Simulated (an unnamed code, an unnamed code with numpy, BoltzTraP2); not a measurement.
## Sr2TeSe (invented, started as CuAu-ordered zincblende): electron mobility, acoustic against temperature, fitted and tested on a withheld row

System: Sr2TeSe (invented, started as CuAu-ordered zincblende), 1 Se, 1 Te and 2 Sr in the cell, space group P-4m2. Cell as run: a = 5.056, b = 5.056, c = 7.003 Å, angles 90.0, 90.0, 90.0°, 4 atoms. From the study “What limits the mobility in Sr2TeSe (invented, started as CuAu-ordered zincblende)”.

Method: DFT PBEsol, scalar-relativistic, plane waves, PAW (unnamed code). Settings shared by all rows: cutoff 420 eV. The relaxation-time mobilities include in-scattering, computed again from the inputs after a first pass without it. The continuum model cannot tell whether a carrier traps itself on a few atoms, as holes do in many halides and oxides. Two models stand side by side: the polaron model dresses the carrier and counts polar modes alone, while the relaxation-time model keeps the bare mass and adds acoustic and impurity scattering, so their mobilities need not agree. Hellwarth's formula also reads low where kT is well under the phonon energy, by about 3kT/2ħω. These are closed-form models on parabolic, isotropic bands, good for trends.

Models at n = N_ionised = 1e16 cm^-3; no intervalley or optical deformation scattering.

Computed values, one withheld:

```csv
temperature (K),"electron mobility, acoustic (cm²/Vs)"
100,66800
150,36400
200,23600
300,12900
400,?
500,5980
700,3610
```

Choose a law, fit it, and give the withheld electron mobility, acoustic (temperature = 400 K).

**Law.** Phonon-limited mobilities often follow a power of the temperature over a limited range, a straight line of ln μ against ln T. Only rows from 200 K up are used. In symbols, ln μ = c0 + c1 ln T, with electron mobility, acoustic in cm²/Vs.

**Fit.** Least squares on 4 rows: the means are 5.94195 for ln T and 9.10542 for ln μ; the sums about the means are Sxx = 0.916402 and Sxy = -1.37413. So c1 = Sxy/Sxx = -1.4995 and c0 = 9.10542 − c1 × 5.94195 = 18.015.

```csv
temperature (K),ln T,ln μ,computed,fit,computed − fit
200,5.2983,10.0690,23600,23628.3,-28.3
300,5.7038,9.4650,12900,12863.5,36.5
500,6.2146,8.6962,5980,5980.2,-0.2
700,6.5511,8.1915,3610,3610.6,-0.6
```

The exponent is c1 = -1.5, so μ goes as T^-1.5 over this range. This recovers the T^(−3/2) law that the deformation-potential formula has built in.

**Prediction.** At temperature = 400 K, ln T = 5.9915, the fit gives ln μ = 9.0307, so the law predicts 8356.1 cm²/Vs. The computed value is 8360 cm²/Vs, 3.9 above the prediction (under 0.1 % of it). The row lies between fitted rows, so this is an interpolation.

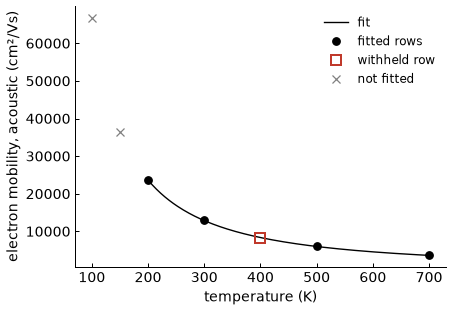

The rows, the fitted law and the withheld row.

Measured cost of this study's runs, whether or not they are used above (PBEsol, Sr2TeSe, 4 atoms), all on 2 threads of Arm Neoverse V2, shared host:

| program | run | k-mesh | cutoff | dense mesh | runs | wall time |
| --- | --- | --- | --- | --- | --- | --- |
| unnamed code | SCF | 4×4×4 | 420 eV | – | 1 | 4.6 s |
| unnamed code | cell relaxation | 4×4×4 | 420 eV | – | 1 | 20 s |
| unnamed code | cell relaxation | 6×6×4 | 420 eV | – | 2 | 37 to 44 s each |
| unnamed code | SCF, dense-mesh levels and bands, from a saved state | 6×6×4 | 420 eV | 12×12×8 | 1 | 46 s |
| unnamed code | SCF and states at listed k-points, from a saved state | 6×6×4 | 420 eV | – | 1 | 56 s |
| BoltzTraP2 | BoltzTraP2 interpolation and integration | – | – | 12×12×8 | 1 | 3.2 s |
| unnamed code | relaxation of atoms and states at listed k-points | 4×4×4 | 420 eV | – | 6 | 13 to 20 s each |
| unnamed code | DFPT phonons | 6×6×4 | 420 eV | – | 1 | 3.4 min |

[Launcher and loader lines and one remark on files are left out of these logs.]

[Logs are printed without paths, hosts, clocks, repeated set-up lines and the standing remarks that a program may print on its own settings, such as how far it seeks lower states.]

[Hosts, paths, dates, database ids (printed as entryN), source tags and the programs' standing remarks are cut or masked in the printed files.]
